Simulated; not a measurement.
# Sr on Fe(110): change of the work function

How does one ordered layer of Sr (top site) change the work function of Fe(110), and what dipole does each adsorbate carry?

Program: an electronic-structure code. Level of theory: plane-wave DFT, RPBE, built-in PAW. Results are calculated unless marked as measured.

### 1. Starting point

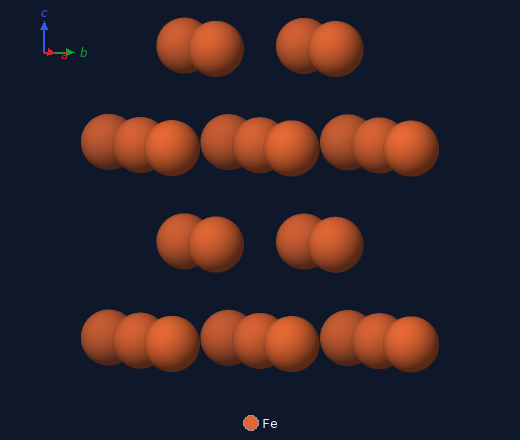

The starting structure, seen from the side, with the c axis up (iron orange). 2×2×1 cells are drawn. Some periodic images of atoms are drawn too.

The cell holds 4 atoms: 4 Fe. Cell: a = 2.485 Å, b = 2.485 Å, c = 24.088 Å, α = 90.0°, β = 90.0°, γ = 70.5°. Vacuum lies along c.

### 2. The clean slab

The bare slab comes first, as the zero from which every change is counted. The two lowest layers are held at bulk places and the upper ones relax. The dipole correction removes the false field that a one-sided slab makes across the periodic vacuum, so each face gets a flat vacuum level of its own.

File input.yaml:

```yaml
crystal:
  lattice:
    - [2.029396462, -1.435, 0.0]
    - [2.029396462, 1.435, 0.0]
    - [0.0, 0.0, 24.088189386]
  atoms:
    - { symbol: Fe, position: [0.0, 0.0, 0.3736270857], spin: 2.5 }
    - { symbol: Fe, position: [0.5, 0.5, 0.4578756952], spin: 2.5 }
    - { symbol: Fe, position: [0.0, 0.0, 0.5421243048], spin: 2.5 }
    - { symbol: Fe, position: [0.5, 0.5, 0.6263729143], spin: 2.5 }
magnetization:
  spin_polarized: true
kpoints:
  mp_grid: { grid: [13, 13, 1] }
hamiltonian:
  xc: rpbe
scf:
  occupations: { method: fermi_dirac, width: 0.1 }
  convergence: { dr2_threshold: 1.0e-08 }
efield:
  axis: 3
  dipole_correction: true
  ramp_position: 0.97
  ramp_width: 0.06
relax:
  f_tol: 0.02
  max_steps: 60
  constraints: [{ sites: [0, 1] }]
output:
  write_potential: true
  write_density: true
  volumetric_format: npy
```

Started as:

```sh
dft run input.yaml --threads 4 --pin off --max-ram 12288MiB --backend cpu --events-out ev --progress --plain --runs-dir out
```

Numbers of over 12 decimals in the logs are rounded to 6 here.

Log:

```text
Engine: dft, aarch64-unknown-linux-gnu
Pseudopotentials: kind: paw
Pseudopotential: Fe, paw, valence charge 16, recommended cutoff 420 eV (normal), Fe.paw
Functional definition: RPBE
  parameter kappa = 0.804
  parameter beta = 0.066725
  exchange = rpbe_x(kappa = kappa, mu = beta*pi^2/3)
  correlation = pbe_c(beta = beta)
Crystal: 4 atoms, lattice volume = 140.298 Å³
Basis set: ecut = 420 eV, 2715 PW (Γ), exchange–correlation on 36×36×324 points (8 copies of the dense FFT grid, shifted against one another)
Bands: 45, of which v1, the nominal top of the filled ones, is band 32 counted from 1 (31 counted from 0)
Symmetry: 4 space group operations
k-points: 49 of 169
Non-local potential: Fe, projectors of the file, l = 0: 3, l = 1: 2, l = 2: 3, l = 3: 1
PAW form: soft (Blöchl's): semilocal exchange-correlation on the pseudo side does not see the compensation charge
PAW frozen core: Fe, regenerated for the run's functional, and the local potential with it (the file was generated under x = pbe(κ = 0.804, μ = 0.219515), c = pbe(β = 0.066725))
PAW one-centre angular grid: Fe, 590 points (default); XC on 64 Gauss nodes
Initial density: superposition of atomic densities (neutral atoms: chi_scale 0, normalization atom)
Starting moments: Σ|m| = 10 μB on 4 of 4 sites
Initial wavefunctions: pseudopotential atomic-orbital guess
Functional: x = rpbe, c = pbe(β = 0.066725)
SCF iter   1: F=—  HF=-17938.601866 eV  |F-HF|=—  |Δ(HF+E_count)|=         —  Δρ=4.17e-2 (↑1.37e-2 ↓4.17e-2)  dr2=8.29e0  dr2_m=5.50e-1  M=9.790 μB ∫|m|=9.900 μB  β_m=1.00  ethr=3.10e-3  p=0.000 e·Å  D=4.69e-13 V/Å  ΔV_dip=-0.00 eV  dr2_dipole=2.91e-9  V_vac-E_F(+/−)=7.44/7.44 eV  ⟨swp⟩=11.3  Hψ=23294  notcnv=0  defer=48
Mixer restart at iter 1: flushing history
efield: sawtooth ramp at fractional position 0.9700 (set: `efield.ramp_position`, or a place that a band, a saddle search or an elastic batch's reference lends), width 0.0600; the density the first Hamiltonian is built on has a dipole p = 0.000 e·Å; the dipole correction subtracts the counter field D = 4.69e-13 V/Å, which shifts the + side's vacuum level by -0.00 eV against the − side's; the planar-averaged density in the ramp window peaks in size at 7.9e-6 e/Å³
preconditioner: auto → LDOS  [metal: Δε(μ)=0.005 eV  Ē_g=6.682 eV  σ=0.100 eV  W_gap=0.01  n_scr=18 (ndim 8)  ℏωp=17.7 eV  f_vac=0.593  D(μ)=5.33/eV (n_scr^D=20)]
spin=Collinear: LDOS preconditioning applied to the charge; magnetization (m = ρ↑ − ρ↓) channel mixes plain (no charge-response kernel on spin).
SCF iter   2: F=—  HF=-17937.574920 eV  |F-HF|=—  |Δ(HF+E_count)|=    1.03e0  Δρ=1.26e-2 (↑1.26e-2 ↓9.29e-3)  dr2=1.03e0  dr2_m=7.99e-2  M=9.807 μB ∫|m|=10.135 μB  β_m=0.34  ethr=3.10e-3  p=-0.000 e·Å  D=-7.58e-6 V/Å  ΔV_dip=0.00 eV  dr2_dipole=1.55e-5  V_vac-E_F(+/−)=6.34/6.34 eV  ⟨swp⟩=2.9  Hψ=8147  notcnv=0  defer=175
density mixer auto → msr1: a metal under ldos (density of states about μ 2.92 of a free-electron gas's, 18 screened modes)
SCF iter   3: F=—  HF=-17938.593238 eV  |F-HF|=—  |Δ(HF+E_count)|=    1.02e0  Δρ=5.95e-3 (↑5.95e-3 ↓4.22e-3)  dr2=1.39e-1  dr2_m=1.60e-2  M=9.785 μB ∫|m|=10.195 μB  β_m=0.46  ethr=1.61e-3  p=-0.000 e·Å  D=-7.09e-5 V/Å  ΔV_dip=0.00 eV  dr2_dipole=1.15e-7  V_vac-E_F(+/−)=5.63/5.62 eV  ⟨swp⟩=3.0  Hψ=7302  notcnv=0  defer=176
SCF iter   4: F=—  HF=-17939.384960 eV  |F-HF|=—  |Δ(HF+E_count)|=         —  Δρ=1.13e-2 (↑1.13e-2 ↓6.54e-3)  dr2=4.07e-2  dr2_m=9.84e-2  M=10.209 μB ∫|m|=10.668 μB  β_m=0.46  ethr=2.17e-4  p=-0.000 e·Å  D=-6.38e-5 V/Å  ΔV_dip=0.00 eV  dr2_dipole=7.88e-7  V_vac-E_F(+/−)=5.00/4.99 eV  ⟨swp⟩=3.3  Hψ=8919  notcnv=0  defer=193
SCF iter   5: F=—  HF=-17939.553951 eV  |F-HF|=—  |Δ(HF+E_count)|=   1.69e-1  Δρ=5.19e-3 (↑5.19e-3 ↓3.81e-3)  dr2=8.29e-3  dr2_m=2.43e-2  M=10.218 μB ∫|m|=10.697 μB  β_m=0.71  ethr=6.36e-5  p=-0.000 e·Å  D=-4.94e-5 V/Å  ΔV_dip=0.00 eV  dr2_dipole=5.78e-6  V_vac-E_F(+/−)=4.73/4.73 eV  ⟨swp⟩=2.7  Hψ=8985  notcnv=0  defer=198
SCF iter   6: F=—  HF=-17939.574267 eV  |F-HF|=—  |Δ(HF+E_count)|=   2.03e-2  Δρ=2.52e-3 (↑2.52e-3 ↓8.88e-4)  dr2=9.64e-3  dr2_m=3.03e-3  M=10.297 μB ∫|m|=10.777 μB  β_m=0.68  ethr=1.30e-5  p=0.000 e·Å  D=1.53e-5 V/Å  ΔV_dip=-0.00 eV  dr2_dipole=9.54e-7  V_vac-E_F(+/−)=4.62/4.62 eV  ⟨swp⟩=3.4  Hψ=10140  notcnv=0  defer=201
SCF iter   7: F=—  HF=-17939.570792 eV  |F-HF|=—  |Δ(HF+E_count)|=   3.48e-3  Δρ=8.26e-4 (↑8.26e-4 ↓5.35e-4)  dr2=1.65e-3  dr2_m=1.26e-4  M=10.282 μB ∫|m|=10.768 μB  β_m=0.67  ethr=1.30e-5  p=-0.000 e·Å  D=-2.09e-6 V/Å  ΔV_dip=0.00 eV  dr2_dipole=1.05e-8  V_vac-E_F(+/−)=4.58/4.58 eV  ⟨swp⟩=2.2  Hψ=7469  notcnv=0  defer=200
SCF iter   8: F=—  HF=-17939.572068 eV  |F-HF|=—  |Δ(HF+E_count)|=   1.28e-3  Δρ=4.05e-4 (↑4.05e-4 ↓2.47e-4)  dr2=3.39e-4  dr2_m=5.26e-5  M=10.288 μB ∫|m|=10.773 μB  β_m=0.77  ethr=2.58e-6  p=-0.000 e·Å  D=-1.29e-8 V/Å  ΔV_dip=0.00 eV  dr2_dipole=6.03e-9  V_vac-E_F(+/−)=4.57/4.57 eV  ⟨swp⟩=2.2  Hψ=6760  notcnv=0  defer=197
SCF iter   9: F=—  HF=-17939.572449 eV  |F-HF|=—  |Δ(HF+E_count)|=   3.81e-4  Δρ=1.25e-4 (↑1.12e-4 ↓1.25e-4)  dr2=4.36e-5  dr2_m=9.15e-6  M=10.293 μB ∫|m|=10.777 μB  β_m=0.89  ethr=5.30e-7  p=-0.000 e·Å  D=-4.84e-6 V/Å  ΔV_dip=0.00 eV  dr2_dipole=4.20e-8  V_vac-E_F(+/−)=4.58/4.58 eV  ⟨swp⟩=2.6  Hψ=7306  notcnv=0  defer=197
SCF iter  10: F=—  HF=-17939.572489 eV  |F-HF|=—  |Δ(HF+E_count)|=   4.03e-5  Δρ=1.53e-4 (↑1.53e-4 ↓4.95e-5)  dr2=2.85e-5  dr2_m=9.59e-6  M=10.297 μB ∫|m|=10.780 μB  β_m=0.78  ethr=6.81e-8  p=0.000 e·Å  D=1.29e-5 V/Å  ΔV_dip=-0.00 eV  dr2_dipole=5.77e-7  V_vac-E_F(+/−)=4.58/4.58 eV  ⟨swp⟩=2.7  Hψ=8642  notcnv=0  defer=197
SCF iter  11: F=—  HF=-17939.572484 eV  |F-HF|=—  |Δ(HF+E_count)|=   5.23e-6  Δρ=3.56e-5 (↑3.56e-5 ↓3.10e-5)  dr2=4.19e-6  dr2_m=3.20e-7  M=10.297 μB ∫|m|=10.780 μB  β_m=0.65  ethr=4.46e-8  p=-0.000 e·Å  D=-9.26e-6 V/Å  ΔV_dip=0.00 eV  dr2_dipole=1.87e-7  V_vac-E_F(+/−)=4.58/4.58 eV  ⟨swp⟩=3.0  Hψ=8806  notcnv=0  defer=197
SCF iter  12: F=—  HF=-17939.572483 eV  |F-HF|=—  |Δ(HF+E_count)|=   9.11e-7  Δρ=8.36e-6 (↑8.00e-6 ↓8.36e-6)  dr2=3.55e-7  dr2_m=2.83e-8  M=10.297 μB ∫|m|=10.780 μB  β_m=0.69  ethr=6.54e-9  p=0.000 e·Å  D=2.02e-6 V/Å  ΔV_dip=-0.00 eV  dr2_dipole=1.31e-9  V_vac-E_F(+/−)=4.58/4.58 eV  ⟨swp⟩=2.1  Hψ=6006  notcnv=0  defer=197
[...]
spin=Collinear: LDOS preconditioning applied to the charge; magnetization (m = ρ↑ − ρ↓) channel mixes plain (no charge-response kernel on spin).
SCF iter   2: F=—  HF=-17939.574015 eV  |F-HF|=—  |Δ(HF+E_count)|=   9.75e-5  Δρ=2.13e-4 (↑2.06e-4 ↓2.13e-4)  dr2=1.55e-4  dr2_m=6.78e-6  M=10.311 μB ∫|m|=10.796 μB  β_m=0.31  ethr=2.44e-6  p=-0.000 e·Å  D=-9.64e-5 V/Å  ΔV_dip=0.00 eV  dr2_dipole=3.66e-5  V_vac-E_F(+/−)=4.59/4.59 eV  ⟨swp⟩=2.1  Hψ=6450  notcnv=0  defer=207
density mixer auto → msr1: a metal under ldos (density of states about μ 2.69 of a free-electron gas's, 18 screened modes)
SCF iter   3: F=—  HF=-17939.574030 eV  |F-HF|=—  |Δ(HF+E_count)|=   1.50e-5  Δρ=1.70e-4 (↑1.70e-4 ↓1.05e-4)  dr2=2.16e-5  dr2_m=8.96e-6  M=10.312 μB ∫|m|=10.798 μB  β_m=0.49  ethr=2.42e-7  p=-0.000 e·Å  D=-1.40e-4 V/Å  ΔV_dip=0.00 eV  dr2_dipole=7.00e-7  V_vac-E_F(+/−)=4.59/4.59 eV  ⟨swp⟩=2.1  Hψ=5882  notcnv=0  defer=207
SCF iter   4: F=—  HF=-17939.574064 eV  |F-HF|=—  |Δ(HF+E_count)|=   3.43e-5  Δρ=5.45e-5 (↑5.45e-5 ↓5.27e-5)  dr2=2.74e-5  dr2_m=1.46e-6  M=10.313 μB ∫|m|=10.798 μB  β_m=0.60  ethr=3.37e-8  p=-0.000 e·Å  D=-1.07e-4 V/Å  ΔV_dip=0.00 eV  dr2_dipole=4.48e-6  V_vac-E_F(+/−)=4.59/4.59 eV  ⟨swp⟩=2.5  Hψ=7979  notcnv=0  defer=207
SCF iter   5: F=—  HF=-17939.574076 eV  |F-HF|=—  |Δ(HF+E_count)|=   1.17e-5  Δρ=8.22e-5 (↑8.22e-5 ↓3.15e-5)  dr2=1.11e-5  dr2_m=2.75e-6  M=10.313 μB ∫|m|=10.799 μB  β_m=0.57  ethr=3.37e-8  p=-0.000 e·Å  D=-4.34e-5 V/Å  ΔV_dip=0.00 eV  dr2_dipole=3.22e-6  V_vac-E_F(+/−)=4.59/4.59 eV  ⟨swp⟩=2.1  Hψ=6088  notcnv=0  defer=207
SCF iter   6: F=—  HF=-17939.574077 eV  |F-HF|=—  |Δ(HF+E_count)|=   1.61e-6  Δρ=4.26e-5 (↑4.26e-5 ↓1.21e-5)  dr2=1.45e-6  dr2_m=7.87e-7  M=10.313 μB ∫|m|=10.798 μB  β_m=0.54  ethr=1.74e-8  p=0.000 e·Å  D=6.25e-5 V/Å  ΔV_dip=-0.00 eV  dr2_dipole=9.14e-9  V_vac-E_F(+/−)=4.58/4.59 eV  ⟨swp⟩=2.1  Hψ=6060  notcnv=0  defer=207
SCF iter   7: F=—  HF=-17939.574077 eV  |F-HF|=—  |Δ(HF+E_count)|=   3.78e-7  Δρ=1.17e-5 (↑9.96e-6 ↓1.17e-5)  dr2=1.36e-7  dr2_m=1.13e-7  M=10.313 μB ∫|m|=10.798 μB  β_m=0.62  ethr=2.27e-9  p=0.000 e·Å  D=9.62e-5 V/Å  ΔV_dip=-0.00 eV  dr2_dipole=2.64e-8  V_vac-E_F(+/−)=4.58/4.59 eV  ⟨swp⟩=2.9  Hψ=8049  notcnv=0  defer=207
SCF iter   8: F=—  HF=-17939.574077 eV  |F-HF|=—  |Δ(HF+E_count)|=   1.56e-7  Δρ=6.57e-6 (↑6.57e-6 ↓3.12e-6)  dr2=6.54e-8  dr2_m=2.41e-8  M=10.313 μB ∫|m|=10.798 μB  β_m=0.61  ethr=2.13e-10  p=0.000 e·Å  D=1.16e-4 V/Å  ΔV_dip=-0.00 eV  dr2_dipole=2.58e-9  V_vac-E_F(+/−)=4.58/4.59 eV  ⟨swp⟩=3.0  Hψ=8905  notcnv=0  defer=207
SCF iter   9: F=—  HF=-17939.574077 eV  |F-HF|=—  |Δ(HF+E_count)|=   1.69e-8  Δρ=2.39e-6 (↑2.39e-6 ↓1.00e-6)  dr2=2.57e-8  dr2_m=2.19e-9  M=10.313 μB ∫|m|=10.798 μB  β_m=0.53  ethr=1.02e-10  p=0.000 e·Å  D=1.20e-4 V/Å  ΔV_dip=-0.00 eV  dr2_dipole=1.11e-8  V_vac-E_F(+/−)=4.58/4.59 eV  ⟨swp⟩=2.5  Hψ=7214  notcnv=0  defer=207
SCF iter  10: F=—  HF=-17939.574077 eV  |F-HF|=—  |Δ(HF+E_count)|=   2.20e-9  Δρ=1.02e-6 (↑9.30e-7 ↓1.02e-6)  dr2=1.15e-8  dr2_m=1.49e-10  M=10.313 μB ∫|m|=10.798 μB  β_m=0.59  ethr=4.02e-11  p=0.000 e·Å  D=1.24e-4 V/Å  ΔV_dip=-0.00 eV  dr2_dipole=3.97e-9  V_vac-E_F(+/−)=4.58/4.59 eV  ⟨swp⟩=2.2  Hψ=5958  notcnv=0  defer=207
SCF iter  11: F=-17939.574077 eV  HF=-17939.574077 eV  |F-HF|=4.37e-10  |Δ(HF+E_count)|=   3.18e-9  Δρ=4.39e-7 (↑4.12e-7 ↓4.39e-7)  dr2=1.96e-9  dr2_m=5.49e-11  M=10.313 μB ∫|m|=10.798 μB  ethr=1.56e-11  p=0.000 e·Å  D=1.28e-4 V/Å  ΔV_dip=-0.00 eV  dr2_dipole=8.74e-10  V_vac-E_F(+/−)=4.58/4.59 eV  ⟨swp⟩=8.4  Hψ=22597  notcnv=0
SCF 3 converged in 11 iterations: F = -17939.574077 eV  dr2 = 1.96e-9
relax step   3: F+E_penalty+E_count = -17939.57407695 eV  Δ(F+E_penalty+E_count) = -4.288e-4 eV  max|allowed force component| = 8.699e-4 eV/Å  Δτ_max = 0.0120 Å  (11 SCF iters, accepted)
NSCF: frozen V_eff on 49 k-points
the band table was solved once a step of the walk had ended and its energy, with any forces and stress, was formed, with the checks that follow a solve (25727 applications of the Hamiltonian). They found nothing against the state; the energy, forces and stress were not computed again (output.eigenvalues in the input reference)
solved again in the potential of the output density, not every published eigenvalue holds within its bar: in spin ↑, 25 eigenvalues moved, the lowest at band 43; the one that moved furthest (k=0, band 43), published at 8.286 eV, moved by -0.0041 eV, against a bar of 0.0032 eV; in spin ↓, 27 eigenvalues moved, the lowest at band 43; the one that moved furthest (k=0, band 43), published at 8.359 eV, moved by -0.0039 eV [...]
WARN: The output density's exchange-correlation potential varies sharply where the density is thin. Do not read a vacuum level from v_tot or v_xc, or from such a field of the output density. On a cell that repeats whose density bears no net charge and no dipole along the vacuum's axis use v_es (v_loc + v_h of the components); under efield.dipole_correction with no amplitude use v_es + v_field, which holds any externa [...]
SCF converged after 11 iterations
Magnetization: 10.3130 μB (37.1565 up, 26.8435 down)
Absolute magnetization: 10.7986 μB (∫|ρ↑−ρ↓|, with the PAW one-centre terms)
Spin contamination: 0.2109 ħ² per cell (⟨S²⟩ above its minimum at these occupations)
Per-site moments (μB) at R_I (Å): [(2.696687, 1.025266), (2.491155, 1.025266), (2.484873, 1.021525), (2.689858, 1.021525)]
Free energy (F): -17939.574077 eV
Harris-Foulkes:  -17939.574077 eV  (|F-HF|=4.37e-10)
Internal energy: -17939.426787 eV  (E = F + TS)
E sigma→0 (E₀):  -17939.500432 eV
Entropy (-TS):   -0.147290 eV (-36.822 meV/atom)
Fermi energy:    3.097157 eV
Dipole field:    D = 0.000176 V/Å  (p = 0.000136 e·Å, saw-weighted, corrected)
Work function:   Φ+ = 4.5817 eV   Φ− = 4.5859 eV
Levels:          The Fermi level and band energies are counted from a zero that moves with the ramp; work functions are not
--- Per-component energies (eV) ---
  E_band       = -1829.366163
  E_kinetic    = 1392.821687
  E_local      = -123093.522000  (includes V_loc(G=0)·N_el)
  E_nonlocal   = 883.418908
  E_hartree    = 60397.227878
  E_xc         = -466.869897
  E_vxc        = -599.678189  (∫ρ·V_xc dr)
  E_paw        = -5492.465729  (= ΣΔE_a)
  E_vpaw       = -1206.862642  (= ΣTr[D̂ρ^β])
  E_aug_tail   = 0.003193  (compensation charges beyond the density's cutoff)
  E_efield     = 0.000000  (sawtooth field / dipole correction)
  E_vefield    = -0.000101  (∫n·V_field dr)
  E_ewald      = 48440.151649
  E_core_change = -0.192476  (= ΣΔE_core)
  E_smearing   = -0.147290  (= −TS)
  E_closure    = -0.000000  (closes the sum)
  Σ components = -17939.574077   (vs F -17939.574077, Δ=0.00e0)
--- Forces (eV/Å), atoms counted from 1 ---
  atom   1  Fe     0.00000000     0.00000000     0.05188597
  atom   2  Fe     0.00000000     0.00000000    -0.05234647
  atom   3  Fe     0.00000000     0.00000000     0.00086991
  atom   4  Fe     0.00000000     0.00000000    -0.00042795
  max |Σ_I F_I| component: 1.85e-5 eV/Å
--- Band table (eV; the first three rows and the last of 98) ---
  k-point 0 ↑: bands = [... 28 lower, 1.4559, 1.7176, 1.8230, 1.8543, 1.8581, 1.8904, 1.8933, 1.9965, ... 9 higher]
  k-point 1 ↑: bands = [... 28 lower, 1.5152, 1.5682, 1.7031, 1.7561, 1.8367, 1.8719, 1.9055, 1.9604, ... 9 higher]
  k-point 2 ↑: bands = [... 28 lower, 1.2694, 1.4330, 1.6667, 1.6846, 1.8380, 1.8615, 1.9041, 1.9348, ... 9 higher]
  k-point 48 ↓: bands = [... 28 lower, 4.4819, 4.5532, 4.6466, 5.1962, 5.3074, 5.5029, 5.5863, 5.6153, ... 9 higher]
--- Relaxed structure (3 steps of the walk, 3 accepted, 0 SCFs on fresh bases) ---
  F+E_penalty+E_count = -17939.57407695 eV   max|allowed force component| = 8.699e-4 eV/Å
  atoms:
    - { symbol: Fe, position: [0.0, 0.0, 0.373627] }
    - { symbol: Fe, position: [0.5, 0.5, 0.457876] }
    - { symbol: Fe, position: [0.0, 0.0, 0.543099] }
    - { symbol: Fe, position: [0.5, 0.5, 0.626886] }
```

It took 70 s on 4 threads of Arm Neoverse V1, shared host; peak memory 0.74 GiB.

Relaxation path:

| step | energy less that of the first step (eV) | largest force component (eV/Å) |
| --- | --- | --- |
| 1 | 0.0000 | 0.1613 |
| 2 | -0.0012 | 0.0841 |
| 3 | -0.0016 | 0.0009 |

The run keeps the 4 symmetry operations that it works with, so distortions that break them were not tested.

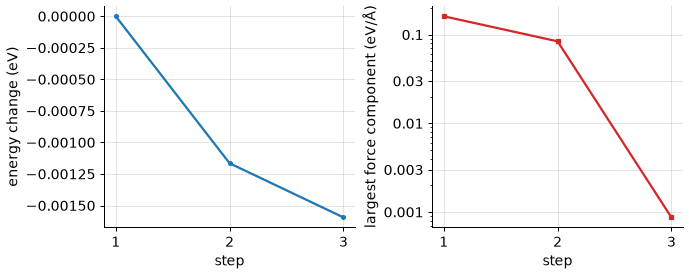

Energy and largest force along the relaxation.

The atoms that moved most (Å):

| atom | dx | dy | dz | length |
| --- | --- | --- | --- | --- |
| Fe3 | 0.000 | 0.000 | 0.023 | 0.023 |
| Fe4 | 0.000 | 0.000 | 0.012 | 0.012 |

The relaxed structure:

```cif
data_structure
_symmetry_space_group_name_H-M 'P 1'
_symmetry_Int_Tables_number 1
_cell_length_a 2.4855
_cell_length_b 2.4855
_cell_length_c 24.0882
_cell_angle_alpha 90.000
_cell_angle_beta 90.000
_cell_angle_gamma 70.529
_cell_volume 140.30
loop_
_atom_site_label
_atom_site_type_symbol
_atom_site_fract_x
_atom_site_fract_y
_atom_site_fract_z
_atom_site_occupancy
Fe1 Fe 0.00000 0.00000 0.37363 1
Fe2 Fe 0.50000 0.50000 0.45788 1
Fe3 Fe 0.00000 0.00000 0.54310 1
Fe4 Fe 0.50000 0.50000 0.62689 1
```

This step gave:

```yaml
energy_at_zero_smearing: -17939.5004 eV
total_moment: 10.31 μB
site_moments: 2.697, 2.491, 2.485, 2.690 μB
work_function_upper_face: 4.582 eV
dipole_along_the_normal: 1.36e-4 e·Å
```

Running mean over 2.029 Å of the planar mean; the ramp of the sawtooth is left out. Electron's electrostatic potential energy less the Fermi level against z:

| z (Å) | electron's electrostatic potential energy less the Fermi level (eV) |
| --- | --- |
| 4 | 4.58 |
| 6 | 4.51 |
| 8 | -3.33 |
| 10 | -9.56 |
| 12 | -9.27 |
| 14 | -9.66 |
| 16 | -4.39 |
| 18 | 4.49 |
| 20 | 4.58 |

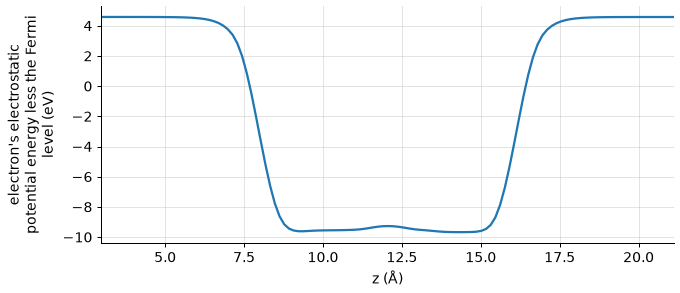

Electron's electrostatic potential energy less the Fermi level, plotted against z.

Site moment by atom:

| atom | site moment (μB) |
| --- | --- |
| Fe1 | 2.70 |
| Fe2 | 2.49 |
| Fe3 | 2.48 |
| Fe4 | 2.69 |

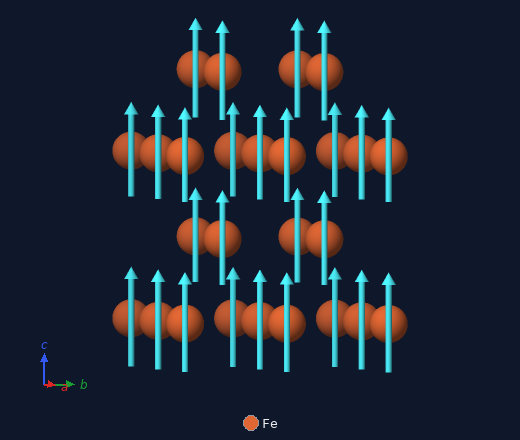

Site moment as arrows, the longest 2.70 μB. Up and down stand for the sign. Arrows give size and sign along the axis of quantisation, drawn up and down the page. 2×2×1 cells are drawn. Some periodic images of atoms are drawn too.

The relaxation took 3 steps and lowered the energy by 0.0016 eV; the largest force on the free atoms ends at 8.7e-4 eV/Å.

The work function of the upper face is 4.58 eV.

(Continued in part 2 of 4.)

[Logs are printed without paths, hosts, clocks, repeated set-up lines and the standing remarks that a program may print on its own settings, such as how far it seeks lower states.]

[Hosts, paths, dates, database ids (printed as entryN), source tags and the programs' standing remarks are cut or masked in the printed files.]

[Maps of the electrostatic potential energy from the program leave out the sawtooth potential of an applied field or a dipole correction, so their vacuum need not be flat; planar profiles and work functions include it.]
